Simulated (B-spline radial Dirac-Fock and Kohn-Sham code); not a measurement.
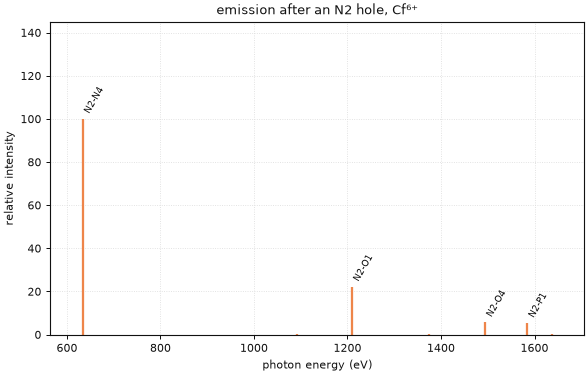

X-ray emission lines that fill an N2 (4p1/2) hole, as sticks. Multiplet splitting by the open shell is left out. The figure is for Cf⁶⁺ in the configuration [Rn] 5f6. Computed with a radial B-spline solver: independent-particle rates on relativistic LDA orbitals of the hole state (multipoles to L = 3), energies from Dirac–Fock ΔSCF. Widths ruled by Coster–Kronig decay come out up to twice the measured ones in this model.

Q: Which line is the strongest, where is it and what share of the photons does it carry?

A: N2-N4 at 634.3 eV, 74.9 % of the radiative decays.

Q: How far apart are N2-N4 and N2-O1, and what is their intensity ratio?

A: 576 eV apart, with N2-O1 at 0.22 of the intensity of N2-N4.
